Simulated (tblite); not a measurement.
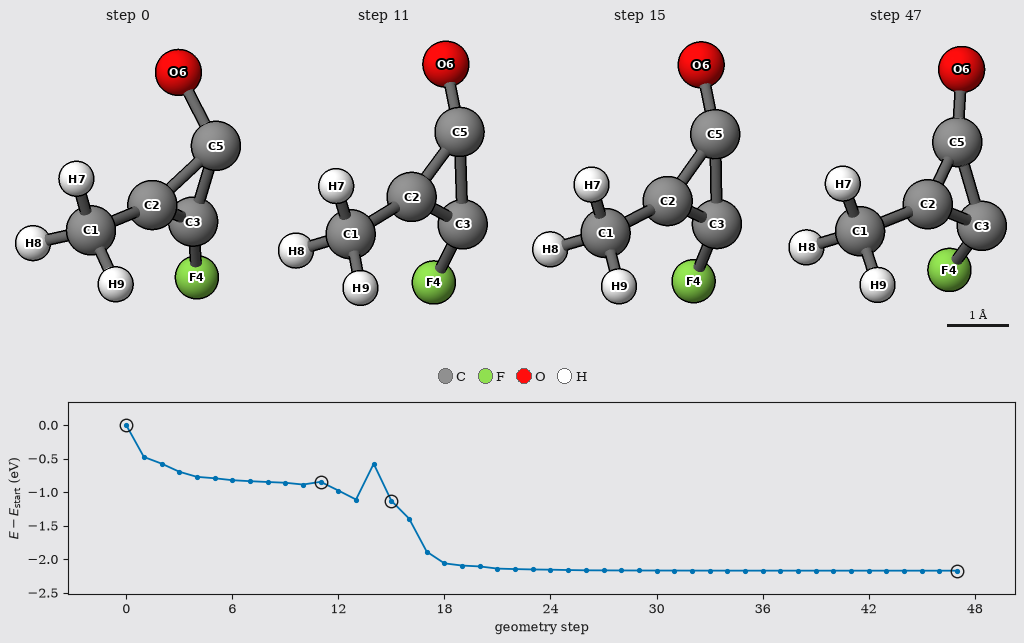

Frames of a relaxation of C$_{4}$H$_{3}$FO (charge −1, multiplicity 2), marked on the history of the run. The picture is a ball-and-stick view, seen from a free direction.

Theory: GFN2-xTB geometry optimisation, gas phase in tblite. 

> Describe the path.

The largest move after the best rigid fit is that of C5, 0.49 Å. Largest moves by element: C 0.49 Å, F 0.28 Å, O 0.27 Å, H 0.14 Å. Near-neighbour distances that change, for instance: C5–O6 1.412 → 1.231 Å, C2–C5 1.505 → 1.374 Å, C3–F4 1.365 → 1.495 Å, C2–C3 1.361 → 1.445 Å. Among the angles between lasting bonds that change: C2–C5–O6 109.3° → 150.2°, F4–C3–C5 155.0° → 121.7°, C3–C5–O6 119.3° → 148.9°. The energy falls by 2.170 eV in 47 geometry steps. Cost: 0.17 s on 1 thread of Arm Neoverse V1, with other jobs on the host. From step 0 to 11: F4 moves most (0.34 Å), energy −0.846 eV. From step 11 to 15: C2 moves most (0.07 Å), energy −0.283 eV. From step 15 to 47: C5 moves most (0.34 Å), energy −1.041 eV.

| step | E − E(0), eV |
| --- | --- |
| 0 | 0.0000 |
| 1 | -0.4756 |
| 2 | -0.5747 |
| 3 | -0.6955 |
| 4 | -0.7720 |
| 5 | -0.7928 |
| 6 | -0.8219 |
| 7 | -0.8367 |
| 8 | -0.8488 |
| 9 | -0.8599 |
| 10 | -0.8866 |
| 12 | -0.9756 |
| 14 | -0.5768 |
| 16 | -1.3938 |
| 18 | -2.0611 |
| 20 | -2.1072 |
| 22 | -2.1467 |
| 24 | -2.1556 |
| 26 | -2.1651 |
| 28 | -2.1670 |
| 29 | -2.1678 |
| 31 | -2.1687 |
| 33 | -2.1696 |
| 35 | -2.1699 |
| 37 | -2.1700 |
| 39 | -2.1701 |
| 41 | -2.1702 |
| 43 | -2.1702 |
| 45 | -2.1703 |
| 47 | -2.1703 |
